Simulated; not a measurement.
# C4H12Si2: molecular dynamics

Aim: follow the molecule's vibrations and see whether its bonds hold. The start is relaxed first. Runs: 76 steps of 0.5 fs at constant energy, with velocities drawn for 300 K; 99 steps of 0.5 fs under a Langevin thermostat at 700 K; 40 steps of 4 fs under a Langevin thermostat at 2000 K. SMILES of the start: CC1([SiH3])CC[SiH2]1.

Program: an electronic-structure code. Level of theory: UKS revPBE-D4/STO-3G. These are calculated values, not measurements.

**1. The system as given**

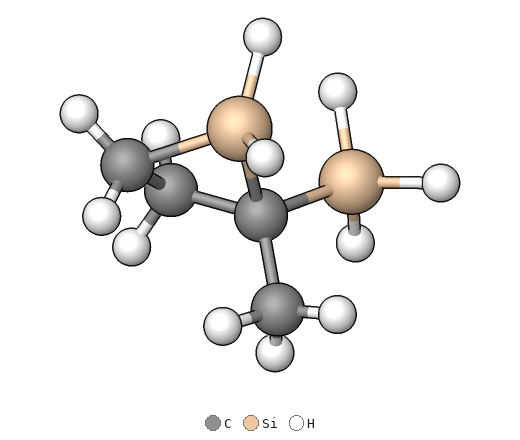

The starting structure, seen from a chosen angle (carbon grey, silicon light orange, hydrogen white).

Its coordinates follow in the input file.

**2. Relaxing the start**

The input, input.yaml:

```yaml
crystal:
  periodic: [false, false, false]
  atoms:
    - { symbol: C, position_ang: [-0.226, -1.7264, 0.4263] }
    - { symbol: C, position_ang: [0.1896, -0.2955, -0.0082] }
    - { symbol: Si, position_ang: [2.052, -0.3021, -0.593] }
    - { symbol: C, position_ang: [-0.6623, 0.4817, -1.0396] }
    - { symbol: C, position_ang: [-1.6712, 1.116, 0.0134] }
    - { symbol: Si, position_ang: [-0.2332, 1.1266, 1.2528] }
    - { symbol: H, position_ang: [0.3318, -2.0648, 1.2661] }
    - { symbol: H, position_ang: [-0.1379, -2.3799, -0.4175] }
    - { symbol: H, position_ang: [-1.3263, -1.6744, 0.752] }
    - { symbol: H, position_ang: [2.2531, -1.2586, -1.6787] }
    - { symbol: H, position_ang: [2.483, 1.0503, -1.0098] }
    - { symbol: H, position_ang: [2.9604, -0.722, 0.5727] }
    - { symbol: H, position_ang: [-0.2797, 1.2487, -1.6796] }
    - { symbol: H, position_ang: [-1.2945, -0.1749, -1.7192] }
    - { symbol: H, position_ang: [-2.0602, 2.0942, -0.2338] }
    - { symbol: H, position_ang: [-2.4991, 0.5213, 0.3649] }
    - { symbol: H, position_ang: [0.6582, 2.3305, 1.1517] }
    - { symbol: H, position_ang: [-0.5752, 0.6406, 2.6313] }
magnetization:
  spin_polarized: true
basis:
  gaussian: { orbitals: STO-3G }
hamiltonian:
  xc: revpbe
  dispersion: d4
relax:
  f_tol: 0.02
  max_steps: 40
output:
  orbitals: {}
```

The run is started by

```sh
> dft run input.yaml --threads 1 --pin off --max-ram 2048MiB --backend cpu --events-out ev --progress --plain --runs-dir out
```

Standard output:

```text
Warning: RAYON_NUM_THREADS=1 ignored (pool sized by the plan → 1); use --threads N
The last accepted step is kept in <dir> (removed where the run ends without a failure and the disk answers)
Engine: dft, aarch64-unknown-linux-gnu
Functional definition: revPBE
  parameter kappa = 1.245
  parameter beta = 0.06672455060314922
  exchange = pbe_x(kappa = kappa, mu = beta*pi^2/3)
  correlation = pbe_c(beta = beta)
717 factors; integrals over basis functions are off by at most 1.3e-5 eV
mean field evaluation 1: about -19858.3438 eV, gradient 1.8e1 eV
mean field evaluation 2: about -19857.1411 eV, gradient 2.2e1 eV
mean field evaluation 4: about -19860.4586 eV, gradient 6.5e-1 eV
mean field evaluation 8: about -19860.2900 eV, gradient 1.2e-2 eV
mean field -19860.28998791 eV, -729.8521952676 hartree, gradient 3.6e-6 eV, S^2 0.000000; 0 other end points of the search recorded, 0 dependent functions left out
the calculation of the forces begins
reference -19860.29002293 eV, -729.8521965546 hartree; 32, 32 occupied and 18, 18 virtual orbitals, 717 factors
relax step   1: F+E_penalty+E_count = -19861.74100754 eV  Δ(F+E_penalty+E_count) = +0.000e0 eV  max|allowed force component| = 5.211e0 eV/Å  Δτ_max = 0.0000 Å  (25 SCF iters, accepted)
these checks for a lower state are left out or cut short: starts, cluster_reference, orbital_swaps, neighbouring_geometries, increment
717 factors; integrals over basis functions are off by at most 2.9e-5 eV
mean field evaluation 16: about -19860.9605 eV, gradient 5.7e0 eV
mean field -19861.14119800 eV, -729.8834766616 hartree, gradient 7.4e-6 eV, S^2 0.000000; 0 other end points of the search recorded, 0 dependent functions left out
the calculation of the forces begins
reference -19861.14123293 eV, -729.8834779452 hartree; 32, 32 occupied and 18, 18 virtual orbitals, 717 factors
relax step   2: F+E_penalty+E_count = -19862.58166810 eV  Δ(F+E_penalty+E_count) = -8.407e-1 eV  max|allowed force component| = 9.155e-1 eV/Å  Δτ_max = 0.1933 Å  (27 SCF iters, accepted)
these checks for a lower state are left out or cut short: starts, cluster_reference, orbital_swaps, neighbouring_geometries, increment
717 factors; integrals over basis functions are off by at most 2.7e-5 eV
mean field -19861.24923988 eV, -729.8874471273 hartree, gradient 9.8e-6 eV, S^2 0.000000; 0 other end points of the search recorded, 0 dependent functions left out
the calculation of the forces begins
reference -19861.24927472 eV, -729.8874484075 hartree; 32, 32 occupied and 18, 18 virtual orbitals, 717 factors
relax step   3: F+E_penalty+E_count = -19862.69860318 eV  Δ(F+E_penalty+E_count) = -1.169e-1 eV  max|allowed force component| = 2.051e-1 eV/Å  Δτ_max = 0.0623 Å  (25 SCF iters, accepted)
these checks for a lower state are left out or cut short: starts, cluster_reference, orbital_swaps, neighbouring_geometries, increment
717 factors; integrals over basis functions are off by at most 2.6e-5 eV
mean field evaluation 32: about -19861.2527 eV, gradient 1.3e-1 eV
mean field -19861.25288662 eV, -729.8875811425 hartree, gradient 9.1e-6 eV, S^2 0.000000; 0 other end points of the search recorded, 0 dependent functions left out
the calculation of the forces begins
reference -19861.25292141 eV, -729.8875824210 hartree; 32, 32 occupied and 18, 18 virtual orbitals, 717 factors
relax step   4: F+E_penalty+E_count = -19862.70605228 eV  Δ(F+E_penalty+E_count) = -7.449e-3 eV  max|allowed force component| = 5.380e-2 eV/Å  Δτ_max = 0.0299 Å  (26 SCF iters, accepted)
these checks for a lower state are left out or cut short: starts, cluster_reference, orbital_swaps, neighbouring_geometries, increment
717 factors; integrals over basis functions are off by at most 2.6e-5 eV
mean field -19861.25396618 eV, -729.8876208157 hartree, gradient 9.0e-6 eV, S^2 0.000000; 0 other end points of the search recorded, 0 dependent functions left out
the calculation of the forces begins
reference -19861.25400094 eV, -729.8876220931 hartree; 32, 32 occupied and 18, 18 virtual orbitals, 717 factors
relax step   5: F+E_penalty+E_count = -19862.70847558 eV  Δ(F+E_penalty+E_count) = -2.423e-3 eV  max|allowed force component| = 3.019e-2 eV/Å  Δτ_max = 0.0300 Å  (26 SCF iters, accepted)
these checks for a lower state are left out or cut short: starts, cluster_reference, orbital_swaps, neighbouring_geometries, increment
717 factors; integrals over basis functions are off by at most 2.5e-5 eV
mean field -19861.25784756 eV, -729.8877634538 hartree, gradient 8.8e-6 eV, S^2 0.000000; 0 other end points of the search recorded, 0 dependent functions left out
the calculation of the forces begins
reference -19861.25788232 eV, -729.8877647310 hartree; 32, 32 occupied and 18, 18 virtual orbitals, 717 factors
relax step   6: F+E_penalty+E_count = -19862.71082300 eV  Δ(F+E_penalty+E_count) = -2.347e-3 eV  max|allowed force component| = 3.225e-2 eV/Å  Δτ_max = 0.0506 Å  (25 SCF iters, accepted)
these checks for a lower state are left out or cut short: starts, cluster_reference, orbital_swaps, neighbouring_geometries, increment
717 factors; integrals over basis functions are off by at most 2.6e-5 eV
mean field -19861.26101761 eV, -729.8878799508 hartree, gradient 8.8e-6 eV, S^2 0.000000; 0 other end points of the search recorded, 0 dependent functions left out
the calculation of the forces begins
reference -19861.26105240 eV, -729.8878812295 hartree; 32, 32 occupied and 18, 18 virtual orbitals, 717 factors
relax step   7: F+E_penalty+E_count = -19862.71204167 eV  Δ(F+E_penalty+E_count) = -1.219e-3 eV  max|allowed force component| = 2.810e-2 eV/Å  Δτ_max = 0.0490 Å  (25 SCF iters, accepted)
these checks for a lower state are left out or cut short: starts, cluster_reference, orbital_swaps, neighbouring_geometries, increment
717 factors; integrals over basis functions are off by at most 2.6e-5 eV
mean field evaluation 64: about -19861.2621 eV, gradient 8.7e-6 eV
mean field -19861.26214012 eV, -729.8879212025 hartree, gradient 8.7e-6 eV, S^2 0.000000; 0 other end points of the search recorded, 0 dependent functions left out
the calculation of the forces begins
reference -19861.26217494 eV, -729.8879224821 hartree; 32, 32 occupied and 18, 18 virtual orbitals, 717 factors
relax step   8: F+E_penalty+E_count = -19862.71245864 eV  Δ(F+E_penalty+E_count) = -4.170e-4 eV  max|allowed force component| = 2.690e-2 eV/Å  Δτ_max = 0.0248 Å  (25 SCF iters, accepted)
these checks for a lower state are left out or cut short: starts, cluster_reference, orbital_swaps, neighbouring_geometries, increment
717 factors; integrals over basis functions are off by at most 2.6e-5 eV
mean field -19861.26316893 eV, -729.8879590103 hartree, gradient 8.7e-6 eV, S^2 0.000000; 0 other end points of the search recorded, 0 dependent functions left out
the calculation of the forces begins
reference -19861.26320377 eV, -729.8879602909 hartree; 32, 32 occupied and 18, 18 virtual orbitals, 717 factors
relax step   9: F+E_penalty+E_count = -19862.71268285 eV  Δ(F+E_penalty+E_count) = -2.242e-4 eV  max|allowed force component| = 1.245e-2 eV/Å  Δτ_max = 0.0269 Å  (25 SCF iters, accepted)
717 factors; integrals over basis functions are off by at most 2.6e-5 eV
mean field -19861.26316893 eV, -729.8879590103 hartree, gradient 8.7e-6 eV, S^2 0.000000; 1 other end points of the search recorded, 0 dependent functions left out
the calculation of the forces begins
reference -19861.26320377 eV, -729.8879602909 hartree; 32, 32 occupied and 18, 18 virtual orbitals, 717 factors
Total energy: -19862.71271770 eV, -729.9412289451 hartree
Atom 0 at    -0.181030    -1.696783     0.434657 Å, force    -0.003363     0.001297    -0.007434 eV/Å
Atom 1 at     0.266152    -0.257240     0.017925 Å, force     0.001761    -0.009490     0.001805 eV/Å
Atom 2 at     2.051927    -0.258790    -0.599422 Å, force     0.000120     0.012448     0.002249 eV/Å
Atom 3 at    -0.786335     0.381508    -1.007628 Å, force     0.004383     0.002313    -0.009633 eV/Å
Atom 4 at    -1.639605     1.270193    -0.010225 Å, force    -0.011637    -0.005096     0.002842 eV/Å
Atom 5 at    -0.285051     1.052737     1.291497 Å, force     0.002107    -0.001487    -0.008986 eV/Å
Atom 6 at     0.445740    -2.090634     1.261439 Å, force    -0.001847     0.002841    -0.003160 eV/Å
Atom 7 at    -0.099170    -2.404609    -0.417046 Å, force    -0.001511     0.001817     0.002584 eV/Å
Atom 8 at    -1.236455    -1.710487     0.777174 Å, force     0.000501    -0.001539     0.000598 eV/Å
Atom 9 at     2.211107    -1.167179    -1.729111 Å, force    -0.000630    -0.000139     0.003523 eV/Å
Atom 10 at     2.433122     1.082500    -1.023134 Å, force     0.000211    -0.001042    -0.001974 eV/Å
Atom 11 at     2.953229    -0.681968     0.465408 Å, force     0.001528    -0.003974    -0.000850 eV/Å
Atom 12 at    -0.277430     1.028417    -1.754348 Å, force     0.000840    -0.007984     0.005351 eV/Å
Atom 13 at    -1.375042    -0.376568    -1.567270 Å, force     0.000321     0.002721     0.003563 eV/Å
Atom 14 at    -1.862656     2.284440    -0.390337 Å, force     0.001683    -0.006226     0.002176 eV/Å
Atom 15 at    -2.594170     0.777348     0.254170 Å, force     0.006660     0.007887     0.002185 eV/Å
Atom 16 at     0.612511     2.196379     1.429276 Å, force    -0.001666     0.002603     0.003782 eV/Å
Atom 17 at    -0.674343     0.582037     2.618774 Å, force     0.000539     0.003050     0.001378 eV/Å
Dipole moment:    -0.034323     0.030764     0.090550 e Å
```

It took 70 s on 1 thread of Arm Neoverse V1, shared host; peak memory 0.16 GiB.

Step by step:

```
step  energy from step 1 (eV)  largest force component (eV/Å)
   1                   0.0000                          5.2115
   2                  -0.8407                          0.9155
   3                  -0.9576                          0.2051
   4                  -0.9650                          0.0538
   5                  -0.9675                          0.0302
   6                  -0.9698                          0.0322
   7                  -0.9710                          0.0281
   8                  -0.9715                          0.0269
   9                  -0.9717                          0.0124
```

Step 1 is the start.

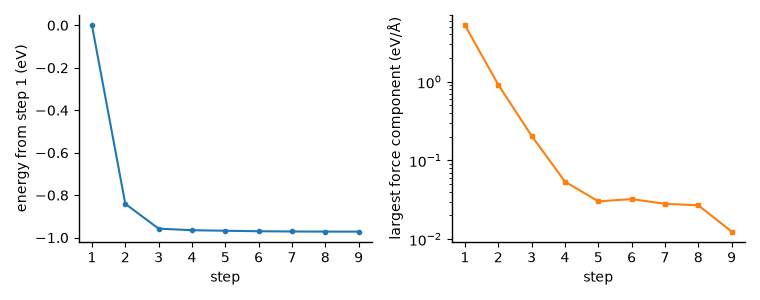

How energy and force went from step to step.

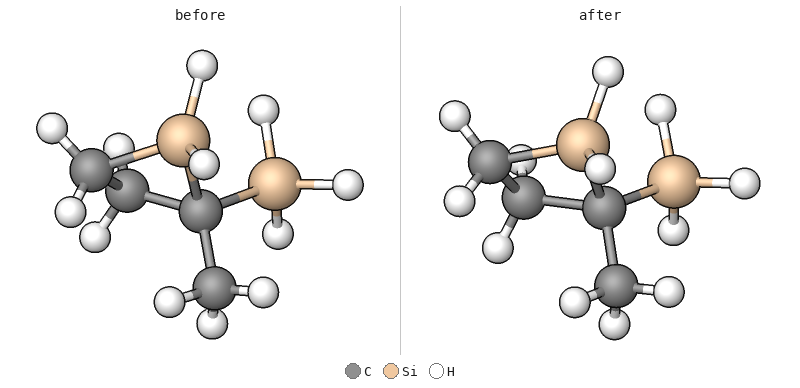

The structure before (left) and after (right), drawn at the same scale.

After: Bond lengths (14 of 18 bonds, heavy atoms first): C1–C2 1.564 Å, C2–Si3 1.889 Å, C2–C4 1.602 Å, C4–C5 1.585 Å, C2–Si6 1.908 Å, C5–Si6 1.891 Å, C1–H7 1.110 Å, C1–H8 1.110 Å, C1–H9 1.110 Å, Si3–H10 1.458 Å, Si3–H11 1.457 Å, Si3–H12 1.458 Å, C4–H13 1.111 Å, C4–H14 1.111 Å. Angles (14 of 36 angles, heavy atoms first): C1–C2–Si3 110.9°, C1–C2–C4 110.5°, C1–C2–Si6 111.8°, Si3–C2–C4 114.3°, Si3–C2–Si6 119.4°, C4–C2–Si6 87.9°, C2–C4–C5 100.0°, C4–C5–Si6 89.0°, C2–Si6–C5 80.0°, C2–C1–H7 111.3°, C2–C1–H8 111.2°, C2–C1–H9 111.4°, C2–Si3–H10 110.9°, C2–Si3–H11 110.0°.

**3. Run 1**

76 steps of 0.5 fs at constant energy, with velocities drawn for 300 K, from the relaxed start.

The input, input.yaml:

```yaml
crystal:
  periodic: [false, false, false]
  atoms:
    - { symbol: C, position_ang: [-0.18103, -1.696783, 0.434657] }
    - { symbol: C, position_ang: [0.266152, -0.25724, 0.017925] }
    - { symbol: Si, position_ang: [2.051927, -0.25879, -0.599422] }
    - { symbol: C, position_ang: [-0.786335, 0.381508, -1.007628] }
    - { symbol: C, position_ang: [-1.639605, 1.270193, -0.010225] }
    - { symbol: Si, position_ang: [-0.285051, 1.052737, 1.291497] }
    - { symbol: H, position_ang: [0.44574, -2.090634, 1.261439] }
    - { symbol: H, position_ang: [-0.09917, -2.404609, -0.417046] }
    - { symbol: H, position_ang: [-1.236455, -1.710487, 0.777174] }
    - { symbol: H, position_ang: [2.211107, -1.167179, -1.729111] }
    - { symbol: H, position_ang: [2.433122, 1.0825, -1.023134] }
    - { symbol: H, position_ang: [2.953229, -0.681968, 0.465408] }
    - { symbol: H, position_ang: [-0.27743, 1.028417, -1.754348] }
    - { symbol: H, position_ang: [-1.375042, -0.376568, -1.56727] }
    - { symbol: H, position_ang: [-1.862656, 2.28444, -0.390337] }
    - { symbol: H, position_ang: [-2.59417, 0.777348, 0.25417] }
    - { symbol: H, position_ang: [0.612511, 2.196379, 1.429276] }
    - { symbol: H, position_ang: [-0.674343, 0.582037, 2.618774] }
magnetization:
  spin_polarized: true
basis:
  gaussian: { orbitals: STO-3G }
hamiltonian:
  xc: revpbe
  dispersion: d4
md:
  timestep: 0.5
  n_steps: 76
  ensemble: nve
  temperature: 300.0
  initial_velocities: maxwell_boltzmann
  seed: 537758
```

The run is started by

```sh
> dft run input.yaml --threads 1 --pin off --max-ram 2048MiB --backend cpu --events-out ev --progress --plain --runs-dir out
```

Standard output, cut to the lines that bear on the results:

```text
Warning: RAYON_NUM_THREADS=1 ignored (pool sized by the plan → 1); use --threads N
[...]
[... 1 set-up line as earlier in the session ...]
[...]
718 factors; integrals over basis functions are off by at most 1.2e-5 eV
[...]
mean field -19861.26315466 eV, -729.8879584859 hartree, gradient 1.6e-5 eV, S^2 0.000000; 0 other end points of the search recorded, 0 dependent functions left out
[...]
reference -19861.26318943 eV, -729.8879597638 hartree; 32, 32 occupied and 18, 18 virtual orbitals, 718 factors
[...]
md step    27: t =    13.50 fs  T =   153.9 K  F+E_penalty+E_count = -19862.40869247 eV  E_kin = 0.318286 eV  conserved = -19862.09040661 eV  (21 SCF iters, 3 dispersion substeps)
[...]
md step    35: t =    17.50 fs  T =   139.6 K  F+E_penalty+E_count = -19862.37866843 eV  E_kin = 0.288778 eV  conserved = -19862.08989028 eV  (21 SCF iters, 3 dispersion substeps)
md step    36: t =    18.00 fs  T =   139.4 K  F+E_penalty+E_count = -19862.37829069 eV  E_kin = 0.288335 eV  conserved = -19862.08995594 eV  (21 SCF iters, 3 dispersion substeps)
```

(Part 1 of 3 ends here.)
